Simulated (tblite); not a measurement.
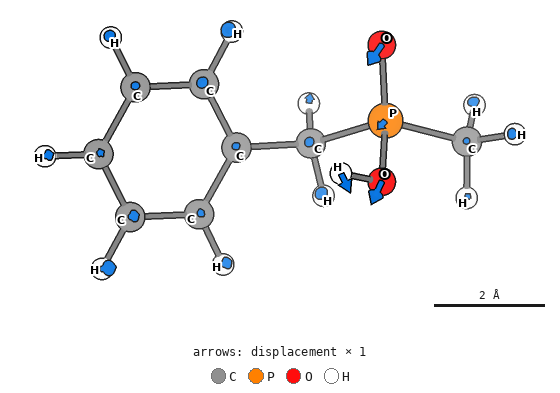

This is a relaxation of C8H11O2P. The starting structure is drawn; blue arrows show the displacements, at their true length. The two geometries are superimposed by the best rigid fit.

Style: ball-and-stick. Shown at a tilt.

These are results of GFN2-xTB geometry optimisation, gas phase in tblite 0.8.0, not measurements. 

What happened in the run?

The atom that moves furthest after the best rigid fit is an O atom (0.58 Å). Largest moves by element: O 0.58 Å, H 0.48 Å, C 0.28 Å, P 0.24 Å. Among the contacts that change: C–P 1.769 → 1.830 Å, C–P 1.807 → 1.848 Å, O–P 1.496 → 1.467 Å, H–O 0.977 → 0.959 Å. Bond angles that change, for instance: P–C–C 115.4° → 105.6°, P–O–H 112.1° → 107.8°, H–C–H 105.8° → 110.0°. Groups turn about O–P by about 35°. The energy falls by 23.6 kJ/mol in 127 geometry steps.
